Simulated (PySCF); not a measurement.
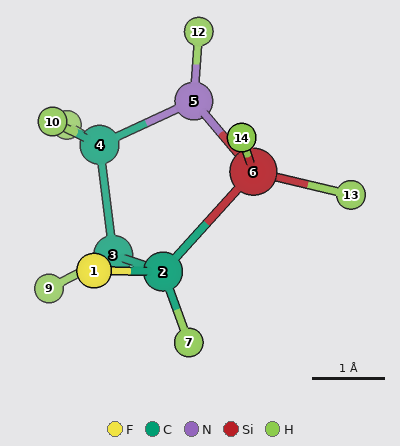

Figure 1. The structure as given in the input (ball-and-stick view, seen at a tilt; atoms are numbered from 1 in the order of the input).

## Run report: C₃H₈FNSi, NMR shielding calculation

C₃H₈FNSi, computed with GIAO PBE0/pcSseg-1 NMR shielding, non-relativistic, gas phase (PySCF 2.14.0).

The geometry comes from this level: GFN2-xTB, MD frame at 250 fs, 300 K. It belongs to a series of runs on one base structure; here: MD frame at 250 fs, 300 K. Figures and captions count atoms from 1; the log counts them from 0 in places.

## The input
```
{"job": {"kind": "nmr", "xc": "PBE0", "basis": "pcSseg-1", "pop": false}, "charge": 0, "multiplicity": 1}
F     -1.005600    -1.722600     1.494600
C     -0.526900    -1.609300     0.200500
C     -1.167900    -0.388400    -0.433900
C     -0.310900     0.769100     0.135200
N      1.110400     0.426500    -0.108000
Si     1.330900    -1.298600     0.108300
H     -0.910400    -2.450700    -0.302900
H     -1.003900    -0.382200    -1.502500
H     -2.174300    -0.178500    -0.304400
H     -0.413200     0.861700     1.185600
H     -0.663600     1.694600    -0.296800
H      1.810300     1.012600     0.235600
H      1.995900    -1.833300    -1.127400
H      1.812000    -1.658000     1.430200
```

The first line tells a small driver script what to run in PySCF; the rest is the geometry in Å.

Launch command:
```bash
OMP_NUM_THREADS=1 python <driver script> task.json out
```

## Output
```
coarse grid: 11992 points
cycle   1  E = -562.6402873731  dE =  7.390e-01  |g| = 5.565e-01  |ddm| = 3.327e+00
cycle   2  E = -562.5944324409  dE =  4.585e-02  |g| = 7.658e-01  |ddm| = 1.242e+00
cycle   3  E = -562.7004519150  dE = -1.060e-01  |g| = 5.843e-02  |ddm| = 7.770e-01
cycle   4  E = -562.7009783860  dE = -5.265e-04  |g| = 2.973e-02  |ddm| = 7.417e-02
cycle   5  E = -562.7011845773  dE = -2.062e-04  |g| = 4.578e-03  |ddm| = 2.923e-02
cycle   6  E = -562.7011888198  dE = -4.243e-06  |g| = 7.629e-04  |ddm| = 4.454e-03
final grid: 111128 points
cycle   7  E = -562.7407632457  dE = -3.336e-05  |g| = 8.404e-03  |ddm| = 2.344e-02
cycle   8  E = -562.7407511092  dE =  1.214e-05  |g| = 1.144e-02  |ddm| = 1.711e-02
cycle   9  E = -562.7407795879  dE = -2.848e-05  |g| = 9.056e-04  |ddm| = 9.801e-03
cycle  10  E = -562.7407797150  dE = -1.272e-07  |g| = 2.918e-04  |ddm| = 8.548e-04
cycle  11  E = -562.7407797298  dE = -1.480e-08  |g| = 3.389e-05  |ddm| = 2.404e-04
cycle  12  E = -562.7407797301  dE = -2.135e-10  |g| = 9.479e-06  |ddm| = 4.457e-05
```

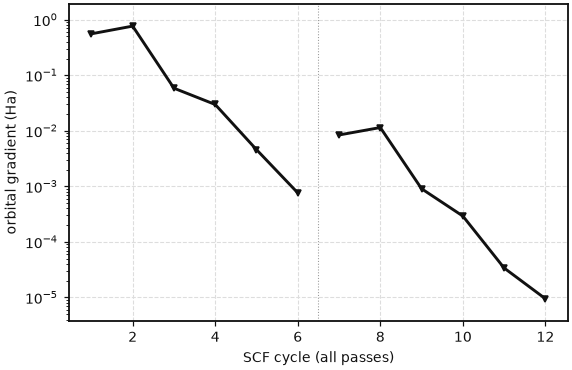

Figure 2. Convergence of the self-consistent field: orbital gradient against the SCF cycle. The dotted line marks the change from a coarse to the final integration grid. The first 6 cycles use a coarse grid, the final grid takes over at cycle 7, and the field converges after 12 cycles in all.

```
converged SCF energy = -562.7407797301

GIAO shielding tensors (ppm)
atom      isotropic    diamagn.    paramagn.     s11        s22        s33       span
  0 F      429.805     474.305     -44.500    361.413    447.679    480.323    118.910
  1 C      104.032     245.315    -141.283     64.221     82.144    165.731    101.510
  2 C      151.584     252.174    -100.590    142.273    151.665    160.814     18.540
  3 C      140.421     245.274    -104.853    105.659    141.644    173.960     68.300
  4 N      251.024     320.719     -69.695    198.552    251.448    303.072    104.520
  5 Si     367.379     879.517    -512.138    331.357    357.614    413.167     81.810
  6 H       27.270      29.759      -2.488     23.291     27.508     31.012      7.721
  7 H       30.691      32.084      -1.394     26.551     27.970     37.551     11.000
  8 H       30.674      31.976      -1.302     26.836     27.960     37.227     10.392
  9 H       28.912      31.925      -3.013     24.625     26.705     35.406     10.781
 10 H       28.914      30.347      -1.433     23.300     27.529     35.912     12.612
 11 H       32.792      33.259      -0.467     23.341     29.058     45.975     22.634
 12 H       26.194      27.667      -1.473     22.171     23.803     32.607     10.436
 13 H       26.743      28.608      -1.865     23.736     24.123     32.369      8.633
```

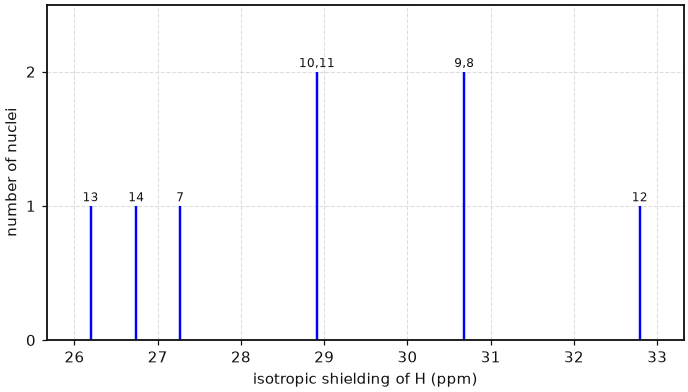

Figure 3. Isotropic shieldings of the hydrogen nuclei in this fixed geometry, labelled by atom number; shielding grows to the right, so chemical shift grows to the left. The least shielded is H13 (26.2 ppm), the most shielded H12 (32.8 ppm).

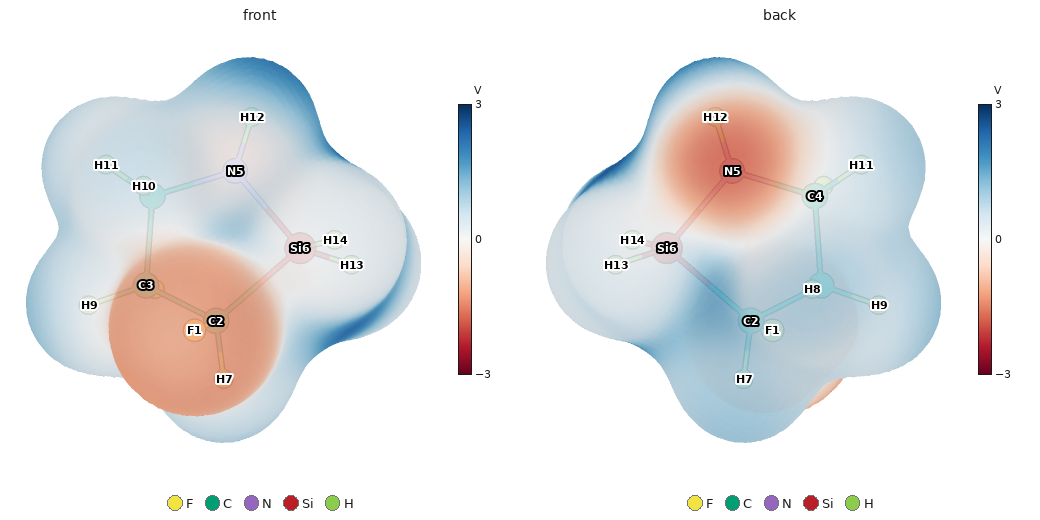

Figure 4. The molecular electrostatic potential painted on the density surface at 0.004 e/bohr³, seen face on and from behind; the colour scale runs from red (negative) to blue (positive). Its dipole moment is 1.19 D.

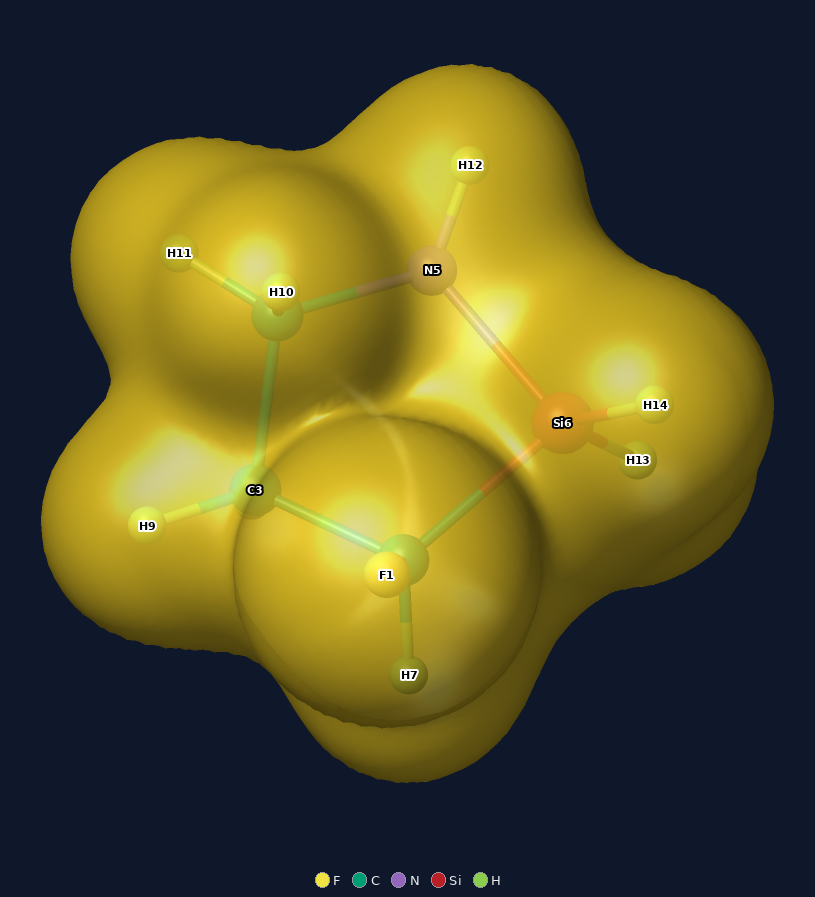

Figure 5. Isosurface of the total electron density at 0.05 e/Å³ (yellow), seen at an oblique angle. At this value the surface is in one piece. On the grid the lowest density along these lines, outside the cores, is 1.6 e/Å³ (C–F, 1.38 Å), 1.7 e/Å³ (C–N, 1.48 Å), 1.7 e/Å³ (C–C, 1.52 Å) and 0.86 e/Å³ (Si–N, 1.75 Å).

## Results in brief

```tsv
quantity	value
outcome	converged
total energy	−562.740780 hartree
HOMO	−6.65 eV
LUMO	0.50 eV
dipole moment	1.19 D
isotropic shielding, F	429.8 ppm
isotropic shielding, C	104.0 to 151.6 ppm
isotropic shielding, N	251.0 ppm
isotropic shielding, Si	367.4 ppm
isotropic shielding, H	26.2 to 32.8 ppm
hardware	1 CPU thread, shared host
wall time	45 s
peak memory	0.74 GiB
```

Hardware used: one thread of AMD EPYC. The machine was shared with other jobs.
